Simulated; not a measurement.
# The potential across Na/Hf(0001)

A slab of Na/Hf(0001) between vacuum on both sides (PBE, 6 × 6 k-points in the plane). The curve is the electrostatic potential energy of an electron, averaged over planes parallel to the surface; zero is the Fermi level.

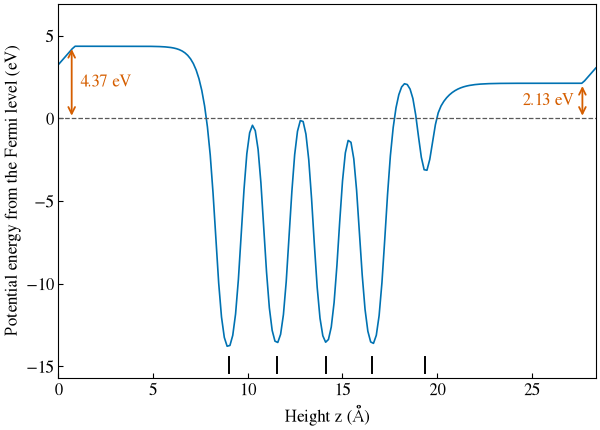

Away from the slab the potential is flat, and its height above the Fermi level is the work function: 2.13 eV on the upper face and 4.37 eV on the lower one. The difference of 2.24 eV is the step that the slab's dipole makes between its two sides. The kink at the cell's edge is the counter-step of the dipole correction. The ticks at the foot mark the five atomic layers, the adsorbate among them, 10.4 Å from the first to the last. There is one Na atom to 17.7 Å² of surface. Na sits on the upper face alone, in fcc hollows; whether it would rather sit elsewhere isn't told here. The lower face is bare. Near the atoms the curve depends on how their cores are smoothed; only its flat parts count here. With so few layers the work function can still change by about a tenth of an eV as the slab grows.

Unless a measurement is named, the values are calculated.

Cost of the run (relaxation of atoms and DOS, PBE, NaHf8, 18 atoms, k-mesh 6×6×1, cutoff 420 eV): 32 min of wall time on 4 threads of Arm Neoverse V1, shared host.
